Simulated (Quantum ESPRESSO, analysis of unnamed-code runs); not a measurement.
# C (Fd-3m):H_i (+1), modes by finite differences (Quantum ESPRESSO)

Aim: the highest vibrational modes at H_i in C (Fd-3m), charge +1, from forces under small displacements. Model: a cell of 128 host atoms with 1 H put in.

Program: Quantum ESPRESSO 7.5. Level of theory: Quantum ESPRESSO plane-wave DFT, PBE, GBRV 1.5 PBE potentials; relaxation and finite-displacement force constants of a defect supercell. Results are calculated unless marked as measured.

### 1. Starting point

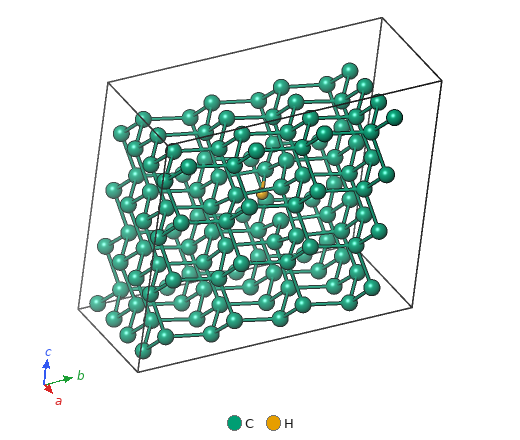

The starting structure, seen slightly off an axis (carbon teal, hydrogen orange).

The cell holds 129 atoms: 128 C and 1 H. Its edges and angles: a = 10.100 Å, b = 10.100 Å, c = 10.100 Å, α = 60.0°, β = 60.0°, γ = 60.0°. It derives from C. Nearest the centre at fractional (0.634, 0.455, 0.455): H129 at 0.14 Å, C85 at 1.21 Å, C86 at 1.52 Å, C78 at 1.56 Å, C115 at 1.63 Å, C117 at 1.68 Å, C109 at 1.78 Å, C84 at 1.83 Å. The cell carries charge +1.

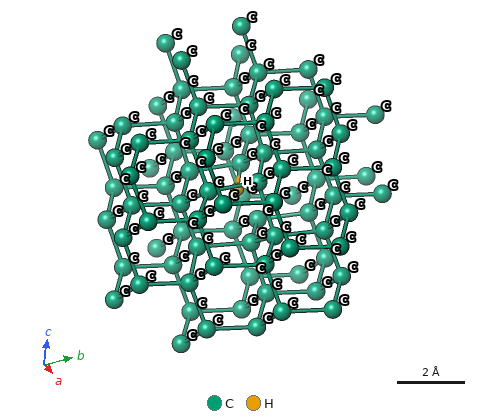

The atoms within 5 Å of the centre.

The host's cell was relaxed beforehand at this level; the supercell's shortest repeat is 10.1 Å, and it is sampled at the zone centre.

### 2. Relaxation

Harmonic modes want a structure without forces; the start is slightly displaced and has no symmetry.

pw.in

```
&CONTROL
  calculation = 'relax'
  prefix = 'pwscf'
  outdir = './tmp'
  pseudo_dir = './pseudo'
  tprnfor = .true.
  disk_io = 'low'
  nstep = 90
  forc_conv_thr = 0.00047
  etot_conv_thr = 0.0001
/
&SYSTEM
  ibrav = 0
  nat = 129
  ntyp = 2
  ecutwfc = 45
  ecutrho = 360
  nbnd = 264
  occupations = 'smearing'
  smearing = 'fd'
  degauss = 0.00073499
  tot_charge = 1
  nosym = .true.
/
&ELECTRONS
  conv_thr = 1d-07
  electron_maxstep = 100
  mixing_beta = 0.5
/
&IONS
  ion_dynamics = 'bfgs'
/
ATOMIC_SPECIES
C     12.0110 c_pbe_v1.2.uspp.F.UPF
H      1.0080 h_pbe_v1.4.uspp.F.UPF
CELL_PARAMETERS angstrom
   0.0000000000    7.1418918431    7.1418918431
   7.1418918431    0.0000000000    7.1418918431
   7.1418918431    7.1418918431    0.0000000000
ATOMIC_POSITIONS crystal
C      0.0000245497   -0.0006003170    0.0006029007
C      0.0619164094    0.0610008514    0.0621286529
[... 8 atom lines left out ...]
C      0.0000775671    0.2478672651    0.2489190155
C      0.0636154620    0.3096884860    0.3136127262
C      0.0003500240    0.2484242494    0.5015074457
[... 5 atom lines left out ...]
C      0.0008455481    0.4990147467    0.2505887573
[... 33 atom lines left out ...]
C      0.2523373915    0.5011365988    0.4959680030
C      0.3124521826    0.5632562985    0.5603339213
C      0.2467762551    0.5027857899    0.7501698812
C      0.3120862019    0.5644573528    0.8092151574
[... 4 atom lines left out ...]
C      0.2505915101    0.7507318422    0.4983416277
[... 14 atom lines left out ...]
C      0.5603431321    0.3132747576    0.3125790677
C      0.5003232432    0.2500871689    0.4978145572
C      0.5702647327    0.3083031867    0.5584744687
C      0.4973430909    0.2545217561    0.7497316568
C      0.5610566791    0.3108981954    0.8139138545
[... 2 atom lines left out ...]
C      0.4969850261    0.5015614251    0.2483934764
C      0.5529817386    0.5664512979    0.2878735437
C      0.4870885805    0.5005980256    0.5134062454
C      0.5742035152    0.5524517881    0.5626695283
C      0.4999337772    0.5001468742    0.7499539378
[... 3 atom lines left out ...]
C      0.5004249760    0.7531916532    0.2467928923
C      0.5612899536    0.8153308798    0.3127363889
C      0.4971206815    0.7534052254    0.4973901018
[... 8 atom lines left out ...]
C      0.8141246731    0.0642414624    0.5595416499
[... 4 atom lines left out ...]
C      0.7510169384    0.2473645857    0.2508409412
C      0.8158278706    0.3058789236    0.3251808861
C      0.7541532036    0.2458254888    0.4978571068
C      0.8307202344    0.3154455446    0.5491200736
C      0.7489606785    0.2488446677    0.7506132239
[... 2 atom lines left out ...]
C      0.8117526769    0.5644096022    0.0637919823
C      0.7356026323    0.5081699652    0.2623314403
C      0.8275909718    0.5629421416    0.2978470117
C      0.7355234681    0.5054938765    0.5045832369
C      0.8131207682    0.5614480196    0.5624930778
[... 4 atom lines left out ...]
C      0.7514620953    0.7503328897    0.2455785331
[... 5 atom lines left out ...]
H      0.6394650313    0.4612793965    0.4610473082
K_POINTS gamma
```

Launch:

```bash
$ OMP_NUM_THREADS=1 mpirun -n 4 pw.x -in pw.in > pw.out
```

Output:

```text
[shortened: banners, details of potentials and solvers, and blank lines are left out]
     gamma-point specific algorithms are used
     one sub-group per band group will be used
     scalapack distributed-memory algorithm (size of sub-group:  2*  2 procs)
     bravais-lattice index     =            0
     lattice parameter (alat)  =      19.0865  a.u.
     unit-cell volume          =    4916.6173 (a.u.)^3
     number of atoms/cell      =          129
     number of atomic types    =            2
     number of electrons       =       512.00
     number of Kohn-Sham states=          264
     kinetic-energy cutoff     =      45.0000  Ry
     charge density cutoff     =     360.0000  Ry
     scf convergence threshold =      1.0E-07
     mixing beta               =       0.5000
     number of iterations used =            8  plain     mixing
     energy convergence thresh.=      1.0E-04
     force convergence thresh. =      4.7E-04
     Exchange-correlation=  SLA  PW   PBX  PBC
                           (   1   4   3   4   0   0   0)
     nstep                     =           90
     crystal axes: (cart. coord. in units of alat)
               a(1) = (   0.000000   0.707107   0.707107 )
               a(2) = (   0.707107   0.000000   0.707107 )
               a(3) = (   0.707107   0.707107   0.000000 )
     PseudoPot. # 1 for C  read from file:
     c_pbe_v1.2.uspp.F.UPF
     Pseudo is Ultrasoft + core correction, Zval =  4.0
     PseudoPot. # 2 for H  read from file:
     h_pbe_v1.4.uspp.F.UPF
     Pseudo is Ultrasoft, Zval =  1.0
     atomic species   valence    mass     pseudopotential
     C                 4.00    12.01100     C ( 1.00)
     H                 1.00     1.00800     H ( 1.00)
     No symmetry found
     site n.     atom                  positions (alat units)
         1        C      tau(   1) = (   0.0000018   0.0004437  -0.0004071  )
         2        C      tau(   2) = (   0.0870657   0.0877131   0.0869156  )
         3        C      tau(   3) = (   0.1768660   0.1787671  -0.0007310  )
         4        C      tau(   4) = (   0.2642436   0.2658925   0.0889184  )
[...]
number of k points=     1  Fermi-Dirac smearing, width (Ry)=  0.0007
                       cart. coord. in units 2pi/alat
        k(    1) = (   0.0000000   0.0000000   0.0000000), wk =   2.0000000
     Dense  grid:   283497 G-vectors     FFT dimensions: ( 120, 120, 120)
     Smooth grid:   100201 G-vectors     FFT dimensions: (  81,  81,  81)
     starting charge     512.9948, renormalised to     512.0000
     Self-consistent Calculation
     iteration #  1     ecut=    45.00 Ry     beta= 0.50
     total energy              =   -1470.27486370 Ry
     estimated scf accuracy    <       7.71644959 Ry
     iteration #  2     ecut=    45.00 Ry     beta= 0.50
     total energy              =   -1470.12029980 Ry
     estimated scf accuracy    <       1.19139410 Ry
     iteration #  3     ecut=    45.00 Ry     beta= 0.50
     total energy              =   -1470.21512221 Ry
     estimated scf accuracy    <       0.06693793 Ry
[...]
estimated scf accuracy    <       0.00002796 Ry
     iteration #  8     ecut=    45.00 Ry     beta= 0.50
     total energy              =   -1470.23475008 Ry
     estimated scf accuracy    <       0.00000330 Ry
     iteration #  9     ecut=    45.00 Ry     beta= 0.50
     total energy              =   -1470.23475119 Ry
     estimated scf accuracy    <       0.00000034 Ry
     iteration # 10     ecut=    45.00 Ry     beta= 0.50
     End of self-consistent calculation
          k = 0.0000 0.0000 0.0000 ( 12551 PWs)   bands (ev):
    -8.3208  -7.2514  -6.6521  -6.4660  -6.4194  -6.3879  -6.3659  -6.3189
    -6.2822  -5.8942  -5.8734  -5.8088  -5.8038  -5.7957  -5.7150  -4.3209
    -3.9438  -3.8324  -3.7665  -3.7207  -3.6706  -3.6491  -3.6215  -3.5912
    -3.5742  -3.5411  -3.5174  -2.7649  -2.6441  -2.4547  -2.3916  -2.3789
[...]
the Fermi energy is    14.7009 ev
!    total energy              =   -1470.23475132 Ry
     estimated scf accuracy    <       0.00000008 Ry
     smearing contrib. (-TS)   =      -0.00000000 Ry
     internal energy E=F+TS    =   -1470.23475132 Ry
     The total energy is F=E-TS. E is the sum of the following terms:
     one-electron contribution =     511.71394405 Ry
     hartree contribution      =     125.43030506 Ry
     xc contribution           =    -471.77443003 Ry
     ewald contribution        =   -1635.60457040 Ry
     convergence has been achieved in  10 iterations
     Forces acting on atoms (cartesian axes, Ry/au):
     atom    1 type  1   force =     0.00165630   -0.01952851    0.00141315
     atom    2 type  1   force =     0.01979389    0.02490728    0.00159660
     atom    3 type  1   force =    -0.01818837   -0.03043215    0.00489182
     atom    4 type  1   force =    -0.00338202    0.00270194   -0.01661420
[...]
Total force =     1.207047     Total SCF correction =     0.000762
     BFGS Geometry Optimization
     Energy error            =      1.5E+00 Ry
     Gradient error          =      3.4E-01 Ry/Bohr
     number of scf cycles    =   1
     number of bfgs steps    =   0
     energy             new  =   -1470.2347513210 Ry
     new trust radius        =       0.5000000000 bohr
     new conv_thr            =       0.0000001000 Ry
ATOMIC_POSITIONS (crystal)
C               -0.0006820821        0.0002073261       -0.0000863516
C                0.0621562221        0.0608751626        0.0636691950
C                0.0005646136       -0.0012487234        0.2500749502
C                0.0636644250        0.0608975677        0.3125575149
[...]
Self-consistent Calculation
[...]
k = 0.0000 0.0000 0.0000 ( 12551 PWs)   bands (ev):
[...]
the Fermi energy is    14.7518 ev
!    total energy              =   -1470.80269385 Ry
[...]
convergence has been achieved in   6 iterations
     Forces acting on atoms (cartesian axes, Ry/au):
[...]
Total force =     0.002674     Total SCF correction =     0.000086
[...]
number of scf cycles    =  21
     number of bfgs steps    =  20
     energy             old  =   -1470.8026739520 Ry
     energy             new  =   -1470.8026938487 Ry
     CASE: energy            _new < energy            _old
     new trust radius        =       0.0037008801 bohr
[...]
ATOMIC_POSITIONS (crystal)
[...]
Self-consistent Calculation
     iteration #  1     ecut=    45.00 Ry     beta= 0.50
     total energy              =   -1470.80270212 Ry
     estimated scf accuracy    <       0.00000255 Ry
     iteration #  2     ecut=    45.00 Ry     beta= 0.50
     total energy              =   -1470.80270232 Ry
     estimated scf accuracy    <       0.00000044 Ry
     iteration #  3     ecut=    45.00 Ry     beta= 0.50
     total energy              =   -1470.80270237 Ry
     estimated scf accuracy    <       0.00000012 Ry
     iteration #  4     ecut=    45.00 Ry     beta= 0.50
     total energy              =   -1470.80270239 Ry
     estimated scf accuracy    <       0.00000001 Ry
     iteration #  5     ecut=    45.00 Ry     beta= 0.50
     total energy              =   -1470.80270239 Ry
     estimated scf accuracy    <          1.8E-09 Ry
     iteration #  6     ecut=    45.00 Ry     beta= 0.50
     End of self-consistent calculation
          k = 0.0000 0.0000 0.0000 ( 12551 PWs)   bands (ev):
    -8.2238  -7.0221  -6.5826  -6.4002  -6.3860  -6.3521  -6.3494  -6.3479
    -6.2948  -5.8513  -5.8416  -5.7942  -5.7933  -5.7804  -5.7759  -4.0855
    -3.8907  -3.6955  -3.6816  -3.6603  -3.6559  -3.6501  -3.6126  -3.6119
    -3.5951  -3.5907  -3.5893  -2.6615  -2.5243  -2.4276  -2.4111  -2.2445
[...]
the Fermi energy is    14.7518 ev
!    total energy              =   -1470.80270239 Ry
     estimated scf accuracy    <          3.0E-10 Ry
     smearing contrib. (-TS)   =      -0.00000000 Ry
     internal energy E=F+TS    =   -1470.80270239 Ry
     The total energy is F=E-TS. E is the sum of the following terms:
     one-electron contribution =     512.28543879 Ry
     hartree contribution      =     125.13770111 Ry
     xc contribution           =    -471.83675352 Ry
     ewald contribution        =   -1636.38908877 Ry
     convergence has been achieved in   6 iterations
     Forces acting on atoms (cartesian axes, Ry/au):
     atom    1 type  1   force =     0.00010749    0.00001699    0.00008564
     atom    2 type  1   force =     0.00011857    0.00003481    0.00010479
     atom    3 type  1   force =     0.00002111   -0.00001608    0.00007512
     atom    4 type  1   force =     0.00003863    0.00001397    0.00000570
[...]
Total force =     0.001735     Total SCF correction =     0.000053
     Energy error            =      8.5E-06 Ry
     Gradient error          =      4.2E-04 Ry/Bohr
     bfgs converged in  22 scf cycles and  21 bfgs steps
     (criteria: energy <  1.0E-04 Ry, force <  4.7E-04 Ry/Bohr)
     End of BFGS Geometry Optimization
     Final energy             =   -1470.8027023909 Ry
Begin final coordinates
ATOMIC_POSITIONS (crystal)
C                0.0004027726       -0.0004844237       -0.0005751969
C                0.0628561395        0.0619857382        0.0619057976
C                0.0003912247       -0.0004270671        0.2493355838
C                0.0627700006        0.0620627442        0.3118865110
[...]
End final coordinates
   JOB DONE.
```

The job ended after 14 min (4 MPI ranks of Arm Neoverse V1, shared host; peak memory 2.4 GiB; 55 min of CPU time).

The steps of the relaxation:

```
step  energy less that of the first step (eV)
   0                                   0.0000
   1                                  -5.4571
   2                                  -6.8347
   3                                  -7.1159
   4                                  -7.1912
   5                                  -7.2377
   6                                  -7.2973
   7                                  -7.3800
   8                                  -7.4827
   9                                  -7.5424
  10                                  -7.5878
  11                                  -7.6506
  12                                  -7.6891
  13                                  -7.7020
  14                                  -7.7103
  15                                  -7.7164
  16                                  -7.7210
  17                                  -7.7244
  18                                  -7.7262
  19                                  -7.7270
  20                                  -7.7273
  21                                  -7.7274
```

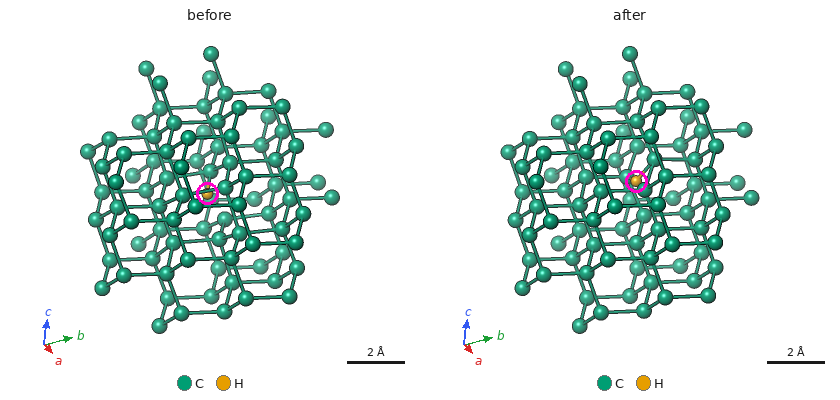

Before and after: the atoms that start within 5 Å of the centre. H129, which moves most, is ringed if it is among them.

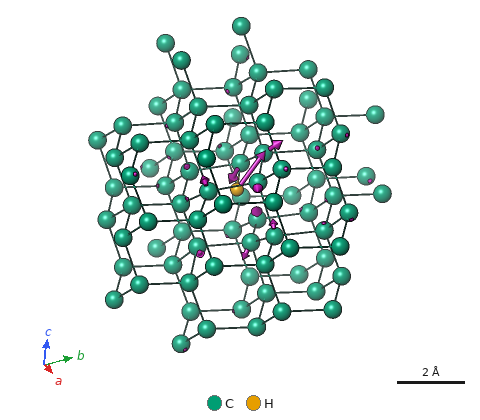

Displacements in the relaxation near the centre, exaggerated; the longest in the cell stands for 0.55 Å.

The atoms that moved most (Å):

```
atom      dx      dy      dz  length
H129   0.549  -0.069  -0.020   0.553
 C85  -0.234  -0.139  -0.048   0.276
 C86   0.208   0.038   0.112   0.240
 C84   0.101   0.196   0.024   0.222
C117  -0.060   0.127   0.120   0.185
C110   0.076  -0.028  -0.149   0.170
C115  -0.156   0.013   0.037   0.161
C116   0.102  -0.002  -0.104   0.146
```

From the first step to the last the energy fell by 7.727 eV, and the largest move was 0.55 Å (H129).

### 3. Displaced atoms

Forces at +u and −u give one row of force constants by a central difference; the threshold is tighter, since small differences of forces are read.

4 atoms, the light atom and those nearest to it (C85, C86, C117 and H129) are moved by ±0.015 Å along x, y and z, one at a time: 24 runs. The first:

pw.in

```
&CONTROL
  calculation = 'scf'
  prefix = 'pwscf'
  outdir = './tmp'
  pseudo_dir = './pseudo'
  tprnfor = .true.
  disk_io = 'low'
/
&SYSTEM
  ibrav = 0
  nat = 129
  ntyp = 2
  ecutwfc = 45
  ecutrho = 360
  nbnd = 264
  occupations = 'smearing'
  smearing = 'fd'
  degauss = 0.00073499
  tot_charge = 1
  nosym = .true.
/
&ELECTRONS
  conv_thr = 3d-09
  electron_maxstep = 100
  mixing_beta = 0.5
  startingpot = 'file'
  startingwfc = 'file'
/
ATOMIC_SPECIES
C     12.0110 c_pbe_v1.2.uspp.F.UPF
H      1.0080 h_pbe_v1.4.uspp.F.UPF
CELL_PARAMETERS angstrom
   0.0000000000    7.1418918431    7.1418918431
   7.1418918431    0.0000000000    7.1418918431
   7.1418918431    7.1418918431    0.0000000000
ATOMIC_POSITIONS crystal
C      0.0004027726   -0.0004844237   -0.0005751969
C      0.0628561395    0.0619857382    0.0619057976
[... 75 atom lines left out ...]
C      0.5613419520    0.3074584423    0.5614462900
[... 5 atom lines left out ...]
C      0.5612497644    0.5614865875    0.3070307132
C      0.4893793172    0.4915799896    0.4917209939
[... 23 atom lines left out ...]
C      0.7499959768    0.2500397107    0.4988036279
[... 5 atom lines left out ...]
C      0.7500272392    0.4988717555    0.2497844870
[... 13 atom lines left out ...]
H      0.5948302926    0.5031669713    0.4959935745
K_POINTS gamma
```

Output:

```text
[shortened: banners, details of potentials and solvers, and blank lines are left out]
[banner, memory and clock lines left out]
     gamma-point specific algorithms are used
     one sub-group per band group will be used
     bravais-lattice index     =            0
     lattice parameter (alat)  =      19.0865  a.u.
     unit-cell volume          =    4916.6173 (a.u.)^3
     number of atoms/cell      =          129
     number of atomic types    =            2
     number of electrons       =       512.00
     number of Kohn-Sham states=          264
     kinetic-energy cutoff     =      45.0000  Ry
     charge density cutoff     =     360.0000  Ry
     scf convergence threshold =      3.0E-09
     mixing beta               =       0.5000
     number of iterations used =            8  plain     mixing
     Exchange-correlation=  SLA  PW   PBX  PBC
                           (   1   4   3   4   0   0   0)
     crystal axes: (cart. coord. in units of alat)
[...]
The initial density is read from file :
     ./tmp/pwscf.save/charge-density
     Self-consistent Calculation
     iteration #  1     ecut=    45.00 Ry     beta= 0.50
     total energy              =   -1470.80053941 Ry
     estimated scf accuracy    <       0.00670678 Ry
     iteration #  2     ecut=    45.00 Ry     beta= 0.50
[...]
total energy              =   -1470.80238175 Ry
     estimated scf accuracy    <          4.9E-09 Ry
     iteration #  9     ecut=    45.00 Ry     beta= 0.50
[...]
k = 0.0000 0.0000 0.0000 ( 12551 PWs)   bands (ev):
    -8.2248  -7.0264  -6.5790  -6.4021  -6.3849  -6.3525  -6.3492  -6.3475
[...]
the Fermi energy is    14.7513 ev
!    total energy              =   -1470.80238175 Ry
     estimated scf accuracy    <          7.4E-10 Ry
[...]
convergence has been achieved in   9 iterations
     Forces acting on atoms (cartesian axes, Ry/au):
     atom    1 type  1   force =     0.00010848    0.00001541    0.00008440
[...]
Total force =     0.026335     Total SCF correction =     0.000074
```

It took 44 s on 4 MPI ranks; peak memory 2.1 GiB; 2.9 min of CPU time.

Force on H129 when it is itself moved (eV/Å):

```csv
move,Fx,Fy,Fz
−x,0.2641,0.0809,0.0788
+x,-0.2924,-0.1081,-0.0879
−y,0.0916,0.1587,0.1704
+y,-0.0971,-0.1675,-0.1584
−z,0.0810,0.1628,0.1816
+z,-0.0853,-0.1661,-0.1715
```

The 24 runs took 19 min together.

### 4. The modes

The force constants among the moved atoms are symmetrised, corrected on the diagonal by the sum over all atoms, weighted by the masses and diagonalised.

Frequencies (cm⁻¹): 201, 480, 746, 818, 912, 977, 982, 1053, 1082, 1106, 2000, 2838.

The highest, neighbours within 1.3 cm⁻¹ together:

```csv
mode (cm⁻¹),modes,mostly on,share
2838,1,H129,0.97
2000,1,H129,0.78
1106,1,3 C atoms,1.00
1082,1,2 C atoms,0.97
1053,1,3 C atoms,1.00
982,1,2 C atoms,0.97
977,1,2 C atoms,0.96
912,1,3 C atoms,0.99
```

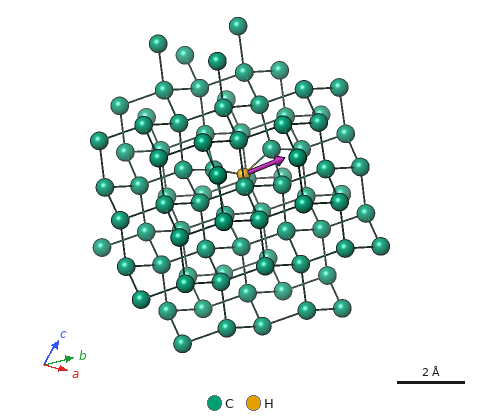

Displacements in the mode at 2838 cm⁻¹; arrows are exaggerated.

With one mass changed (modes that lie mostly on that atom and can be followed):

| atom | new mass (u) | mode (cm⁻¹) | with the new mass (cm⁻¹) | old over new |
| --- | --- | --- | --- | --- |
| H129 | 2.014 | 2838 | 2044 | 1.389 |
| H129 | 2.014 | 2000 | 1573 | 1.272 |
| H129 | 2.014 | 201 | 144 | 1.397 |

### 5. What came out

| Item | Value |
| --- | --- |
| atoms displaced | 4 |
| highest modes | 2838, 2000, 1106, 1082 cm⁻¹ |
| highest mode lies on | H129, share 0.97 |

In words: The highest mode lies at 2838 cm⁻¹, with a share of 0.97 on H129. In the relaxed cell the nearest neighbours of H129 are C86 at 1.14 Å, C85 at 1.15 Å and C117 at 1.65 Å. A mass of 2.01 u on H129 moves the 2838 cm⁻¹ mode to 2044 cm⁻¹, a ratio of 1.389 against 1.414 for the atom alone on a fixed wall. The host's spectrum isn't part of this session; modes inside it are discrete here only because the other atoms are held. The runs told in this session's steps took 33 min of wall time together, on 4 MPI ranks. Limits: harmonic modes at zero temperature, one cell at the zone centre, and PBE's own bond lengths, which move frequencies by a few per cent; hydrogen in a bridge or a short hydrogen bond is strongly anharmonic, and modes on the outer displaced atoms depend on the cut.

[Logs are printed without paths, hosts, clocks, repeated set-up lines and the standing remarks that a program may print on its own settings, such as how far it seeks lower states.]

[Hosts, paths, dates, database ids (printed as entryN), source tags and the programs' standing remarks are cut or masked in the printed files.]
